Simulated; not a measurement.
## Run report: CdTe, single-point calculation

The run: single-point calculation of CdTe (Fm-3m, 2 atoms in the cell). Method and program: DFT, r2SCAN, plane waves, PAW, no spin polarisation.

Figures and captions count atoms from 1; the log counts them from 0 in places.

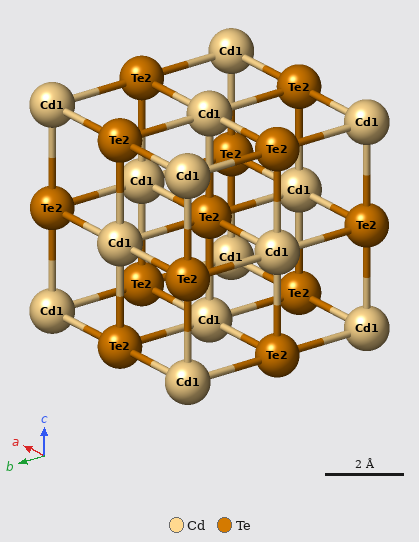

Fig. 1: The structure (ball-and-stick view of the cell 4 times as large as that of the calculation, set on its symmetry axes, seen at an oblique angle; atoms are numbered from 1 in the order of the input).

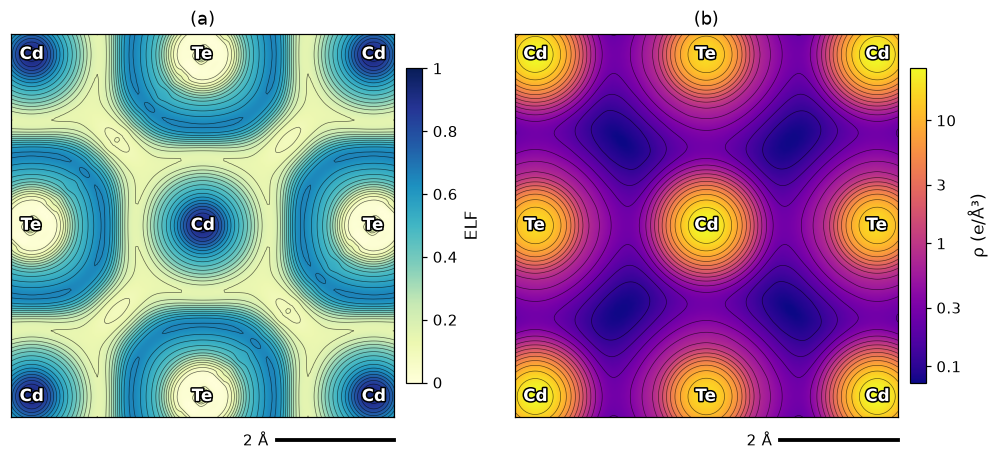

Fig. 2: (a) electron localisation function; (b) valence electron density on the (010) plane of the conventional cell. Cd–Te (2.91 Å): the density is about 0.29 e/Å³ at the midpoint; the ELF peaks at about 0.65 in the valence shell of Te, 1.2 Å from its nucleus, and drops to about 0.15 between the two atoms. Away from the nuclei the density in this plane falls to 0.07 e/Å³ at its lowest. The strong features right at Cd lie inside the PAW spheres (semicore, d or f shells) and say nothing about bonding. The fields are those of the smooth PAW valence density.

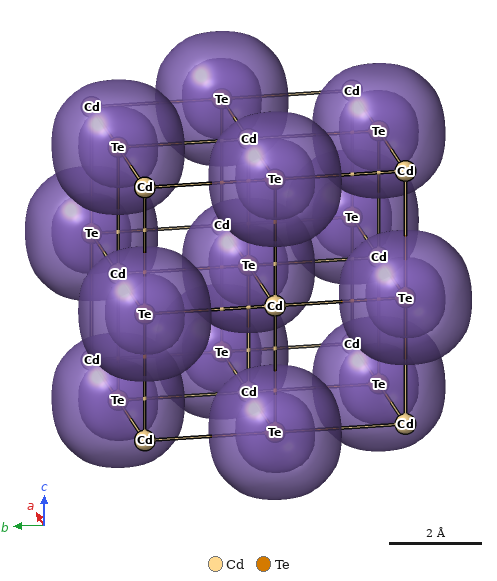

Fig. 3: Isosurface of the electron localisation function at 0.5 (purple), seen at an oblique angle. Only the valence region is drawn (cores and ρ < 0.01 e/Å³ removed). Sticks mark near contacts. The outline is the cell set on symmetry axes. Along the contacts the grid gives the following. Cd–Te (2.91 Å): the ELF peaks at about 0.65 in the valence shell of Te, 1.2 Å from its nucleus, and drops to about 0.15 between the two atoms.

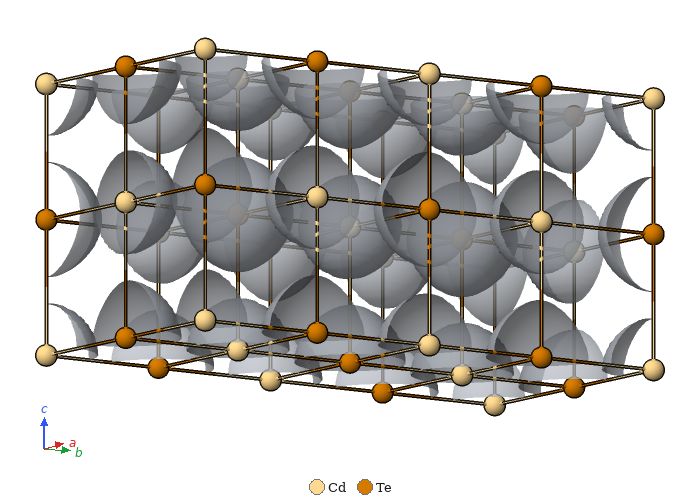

Fig. 4: Isosurface of the valence electron density at 0.4 e/Å³ (grey), seen at an oblique angle. Sticks mark near contacts. The outline is the cell set on symmetry axes. At this value the density breaks into separate islands; it holds about 85 % of the electrons treated as valence (semicore included). It is pinched off along the Cd–Te (2.91 Å) contacts. On the grid the lowest density along these lines, outside the cores, is 0.27 e/Å³ (Cd–Te, 2.91 Å).

The input that produced these results follows, with the program's output.

Input:
```yaml
crystal:
  lattice:
    - [0.0, 2.91404661, 2.91404661]
    - [2.91404661, 0.0, 2.91404661]
    - [2.91404661, 2.91404661, 0.0]
  atoms:
    - { symbol: Cd, position: [0.0, 0.0, 0.0] }
    - { symbol: Te, position: [0.5, 0.5, 0.5] }
kpoints:
  mp_grid: { grid: [13, 13, 13] }
scf:
  occupations: { method: fermi_dirac, width: 0.05 }
hamiltonian:
  xc: r2scan
  pseudopotentials: { kind: paw }
output:
  forces: true
  stress: true
  eigenvalues: true
  populations: true
  write_density: true
  write_potential: true
  elf: true
  volumetric_format: npy
```

Launched with:
```bash
dft run input.yaml --threads 1 --pin off --max-ram 2048MiB --backend cpu --events-out ev --progress --plain --runs-dir out
```

The program's output:
```
Engine: dft, x86_64-unknown-linux-gnu
Pseudopotentials: kind: paw
Pseudopotential: Cd, paw, valence charge 20, recommended cutoff 500 eV (meta_gga), Cd.paw
Pseudopotential: Te, paw, valence charge 16, recommended cutoff 500 eV (meta_gga), Te.paw
Functional definition: r2SCAN
  parameter k0 = 0.174
  parameter k1 = 0.065
  parameter a1 = 4.9479
  exchange = r2scan_x(k0 = k0, k1 = k1, a1 = a1)
  correlation = r2scan_c
Crystal: 2 atoms, lattice volume = 49.490 Å³
Basis set: ecut = 500 eV, 1243 PW (Γ), exchange–correlation on 128×128×128 points (64 copies of the dense FFT grid, shifted against one another)
Bands: 22, of which v1, the nominal top of the filled ones, is band 18 counted from 1 (17 counted from 0)
Symmetry: 48 space group operations
Space group: Fm-3m (ITA 225), of the structure as read, at distance tolerance 3.7e-5 Å
k-points: 84 of 2197
Non-local potential: Cd, projectors of the file, l = 0: 3, l = 1: 2, l = 2: 2, l = 3: 1
Non-local potential: Te, projectors of the file, l = 0: 2, l = 1: 2, l = 2: 2, l = 3: 2
PAW form: soft (Blöchl's): semilocal exchange-correlation on the pseudo side does not see the compensation charge
PAW frozen core: Cd, regenerated for the run's functional (the file was generated under x = pbe(κ = 0.804, μ = 0.2195149727645171), c = pbe(β = 0.06672455060314922))
PAW frozen core: Te, regenerated for the run's functional (the file was generated under x = pbe(κ = 0.804, μ = 0.2195149727645171), c = pbe(β = 0.06672455060314922))
PAW one-centre angular grid: Cd, 590 points (default); XC on 160 Gauss nodes
PAW one-centre angular grid: Te, 590 points (default); XC on 160 Gauss nodes
Initial density: superposition of atomic densities (neutral atoms: chi_scale 0, normalization atom), corrected by the library's trained network
Initial wavefunctions: pseudopotential atomic-orbital guess
Functional: x = r2scan, c = r2scan; τ floored in thin density (d = 2e-4 eV/Å³)
SCF iter   1: F=—  HF=-15263.614999 eV  |F-HF|=—  |Δ(HF+E_count)|=         —  Δρ=5.59e-3  dr2=8.27e-3  dr2_τ=1.05e-2  ethr=1.77e-3  ⟨swp⟩=5.8  Hψ=8457  notcnv=0
preconditioner: auto → Kerker (q_TF=auto, 2.587 Å⁻¹)  [metal: Δε(μ)=0.029 eV  Ē_g=12.819 eV  σ=0.050 eV  W_gap=0.14  n_scr=14 (ndim 8)  ℏωp=22.4 eV  f_vac=0.014  D(μ)=0.65/eV (n_scr^D=0)]
SCF iter   2: F=—  HF=-15263.633079 eV  |F-HF|=—  |Δ(HF+E_count)|=   1.81e-2  Δρ=3.56e-3  dr2=3.70e-3  dr2_τ=4.47e-4  ethr=2.30e-5  ⟨swp⟩=2.0  Hψ=3612  notcnv=0
SCF iter   3: F=—  HF=-15263.634686 eV  |F-HF|=—  |Δ(HF+E_count)|=   1.61e-3  Δρ=6.34e-4  dr2=2.63e-4  dr2_τ=1.03e-5  ethr=1.03e-5  ⟨swp⟩=2.0  Hψ=2712  notcnv=0
SCF iter   4: F=—  HF=-15263.634787 eV  |F-HF|=—  |Δ(HF+E_count)|=   1.00e-4  Δρ=2.16e-4  dr2=3.85e-5  dr2_τ=2.81e-7  ethr=7.32e-7  ⟨swp⟩=2.2  Hψ=2776  notcnv=0
SCF iter   5: F=—  HF=-15263.634774 eV  |F-HF|=—  |Δ(HF+E_count)|=   1.24e-5  Δρ=3.86e-5  dr2=1.32e-6  dr2_τ=8.70e-8  ethr=1.07e-7  ⟨swp⟩=2.0  Hψ=2609  notcnv=0
SCF iter   6: F=-15263.634774 eV  HF=-15263.634774 eV  |F-HF|=3.32e-8  |Δ(HF+E_count)|=   2.70e-7  Δρ=1.38e-5  dr2=4.54e-8  dr2_τ=5.73e-9  ethr=2.78e-10  ⟨swp⟩=7.7  Hψ=12849  notcnv=0
SCF 1 converged in 6 iterations: F = -15263.634774 eV  dr2 = 4.54e-8
  greatest PAW one-centre occupation: 1.001 electrons in one spin orbital (limit 2), on the Cd atom at site 0 (counted from 0), in its partial waves of l = 1
SCF converged after 6 iterations
Free energy (F): -15263.634774 eV
Harris-Foulkes:  -15263.634774 eV  (|F-HF|=3.32e-8)
Internal energy: -15263.629631 eV  (E = F + TS)
E sigma→0 (E₀):  -15263.632203 eV
Entropy (-TS):   -0.005143 eV (-2.571 meV/atom)
Fermi energy:    12.337237 eV
--- Per-component energies (eV) ---
  E_band       = -663.285850
  E_kinetic    = 689.263934
  E_local      = -4255.594180  (includes V_loc(G=0)·N_el)
  E_nonlocal   = -275.320172
  E_hartree    = 2233.752403
  E_xc         = -285.364222
  E_vxc        = -359.795104  (∫ρ·V_xc dr)
  E_paw        = -8792.938125  (= ΣΔE_a)
  E_vpaw       = -953.292330  (= ΣTr[D̂ρ^β])
  E_aug_tail   = -0.000035  (compensation charges beyond the density's cutoff)
  E_vtau       = 23.949127  (kinetic-family band-sum trace: ∫τ·v_τ [+ j·A + Jᵃ·Aᵃ] dr)
  E_ewald      = -4577.149319
  E_core_change = -0.279915  (= ΣΔE_core)
  E_smearing   = -0.005143  (= −TS)
  E_closure    = -0.000000  (closes the sum)
  Σ components = -15263.634774   (vs F -15263.634774, Δ=0.00e0)
--- Forces (eV/Å), atoms counted from 1 ---
  atom   1  Cd    -0.00000000     0.00000000    -0.00000000
  atom   2  Te     0.00000000    -0.00000000     0.00000000
  max |Σ_I F_I| component: 3.41e-29 eV/Å
--- Stress (GPa, compression-positive) ---
        9.285680      -0.000000      -0.000000
       -0.000000       9.285680      -0.000000
       -0.000000      -0.000000       9.285680
  P = ⅓ Tr σ = 9.2857 GPa (92.857 kbar)
--- Band table (eV; the first three rows and the last of 84) ---
  k-point 0: bands = ["-93.2012", "-53.3579", "-53.3579", "-53.3579", "-24.8731", "-24.8731", "-24.8578", "-24.8578", "-24.8578", "-0.6319", "3.2742", "3.2742", "3.3257", "3.3257", "3.3257", "11.6566", "11.6566", "11.6566", "14.0621", "19.9588", "19.9588", "19.9588"]
  k-point 1: bands = ["-93.2012", "-53.3579", "-53.3579", "-53.3579", "-24.8730", "-24.8730", "-24.8577", "-24.8577", "-24.8577", "-0.5694", "3.2613", "3.2613", "3.3220", "3.3309", "3.3309", "11.0223", "11.6858", "11.6858", "14.6280", "19.3330", "19.8958", "19.8958"]
  k-point 2: bands = ["-93.2013", "-53.3580", "-53.3579", "-53.3579", "-24.8728", "-24.8728", "-24.8575", "-24.8573", "-24.8573", "-0.3865", "3.2223", "3.2223", "3.3104", "3.3488", "3.3488", "9.8619", "11.7702", "11.7702", "15.5004", "18.6997", "19.2258", "19.2258"]
  k-point 83: bands = ["-93.2012", "-53.3583", "-53.3582", "-53.3581", "-24.8734", "-24.8713", "-24.8565", "-24.8559", "-24.8534", "0.6769", "3.1492", "3.3142", "3.3442", "3.5015", "4.2916", "7.8755", "8.4667", "8.8061", "15.2795", "17.7869", "19.1845", "20.0811"]
--- Löwdin populations: 2 sites ---
  site symbol       q [e]
     0     Cd     18.8215
     1     Te     16.9740
  spilling = 0.005681 (of n_electrons = 36.000000)
```

File populations.tsv:
```
# site	symbol	l	j	q
# orbitals = lowdin
# n_electrons = 36.000000
# spilling = 0.005681
0	Cd	0_4S	-	1.996544
0	Cd	0_5S	-	0.849614
0	Cd	1_4P	-	5.999150
0	Cd	2_4D	-	9.976172
1	Te	0_5S	-	1.908479
1	Te	1_5P	-	5.066437
1	Te	2_4D	-	9.999082
```

File rho_z.tsv:
```
# z_ang	rho[e/angstrom^3]
# format = dft-planar-average/11
# lattice	0.000000000	2.914046610	2.914046610
# lattice	2.914046610	0.000000000	2.914046610
# lattice	2.914046610	2.914046610	0.000000000
# sites	2
# site	48	0.000000000	0.000000000	0.000000000
# site	52	2.914046610	2.914046610	2.914046610
0.000000	1.449095e0
0.128784	1.389998e0
0.257568	1.228672e0
0.386352	1.006376e0
0.515136	7.732346e-1
0.643919	5.712846e-1
0.772703	4.244265e-1
0.901487	3.363407e-1
1.030271	2.979633e-1
1.159055	3.021711e-1
1.287839	3.511721e-1
1.416623	4.488707e-1
1.545407	5.892080e-1
1.674190	7.514648e-1
1.802974	9.039170e-1
1.931758	1.012825e0
2.060542	1.052378e0
2.189326	1.012825e0
2.318110	9.039170e-1
2.446894	7.514648e-1
2.575678	5.892080e-1
2.704462	4.488707e-1
2.833245	3.511721e-1
2.962029	3.021711e-1
3.090813	2.979633e-1
3.219597	3.363407e-1
3.348381	4.244265e-1
3.477165	5.712846e-1
3.605949	7.732346e-1
3.734733	1.006376e0
3.863516	1.228672e0
3.992300	1.389998e0
```

File v_z.tsv:
```
# z_ang	v_es[eV]	v_tot[eV]
# format = dft-planar-average/11
# xc	r2scan
# density_cutoff_ev	2000
# datasets	Cd=:simpson_from_first_knot:soft:shift=0	Te=:simpson_from_first_knot:soft:shift=0
# lattice	0.000000000	2.914046610	2.914046610
# lattice	2.914046610	0.000000000	2.914046610
# lattice	2.914046610	2.914046610	0.000000000
# sites	2
# site	48	0.000000000	0.000000000	0.000000000
# site	52	2.914046610	2.914046610	2.914046610
0.000000	8.102330e0	-3.058492e0
0.128784	8.170496e0	-3.004186e0
0.257568	8.357580e0	-2.823971e0
0.386352	8.622437e0	-2.499491e0
0.515136	8.914309e0	-2.080634e0
0.643919	9.177553e0	-1.660454e0
0.772703	9.307314e0	-1.358699e0
0.901487	9.264775e0	-1.260992e0
1.030271	9.180402e0	-1.297018e0
1.159055	9.223381e0	-1.287311e0
1.287839	9.486488e0	-1.128946e0
1.416623	9.997843e0	-7.900782e-1
1.545407	1.076402e1	-1.905210e-1
1.674190	1.169902e1	6.235653e-1
1.802974	1.261216e1	1.433239e0
1.931758	1.328230e1	2.031773e0
2.060542	1.352876e1	2.257271e0
2.189326	1.328230e1	2.031773e0
2.318110	1.261216e1	1.433239e0
2.446894	1.169902e1	6.235653e-1
2.575678	1.076402e1	-1.905210e-1
2.704462	9.997843e0	-7.900782e-1
2.833245	9.486488e0	-1.128946e0
2.962029	9.223381e0	-1.287311e0
3.090813	9.180402e0	-1.297018e0
3.219597	9.264775e0	-1.260992e0
3.348381	9.307314e0	-1.358699e0
3.477165	9.177553e0	-1.660454e0
3.605949	8.914309e0	-2.080634e0
3.734733	8.622437e0	-2.499491e0
3.863516	8.357580e0	-2.823971e0
3.992300	8.170496e0	-3.004186e0
```

Results in brief:

- outcome: converged
- space group (tolerance 0.01 Å): Fm-3m (225)
- electrons treated: 36
- free energy: −15263.6348 eV
- Fermi energy: 12.337 eV
- pressure: 9.29 GPa
- largest force (length of the vector): under 0.001 eV/Å
- hardware: 1 thread of Intel Xeon (Sapphire Rapids), 64 GiB of memory available, shared host
- wall time: 8.8 s
- peak memory: 0.57 GiB

Remarks:

Settings chosen away from the usual ones: hamiltonian.xc = "r2scan". The cell is under a pressure of 9.3 GPa at this level, so it is not at its equilibrium volume.
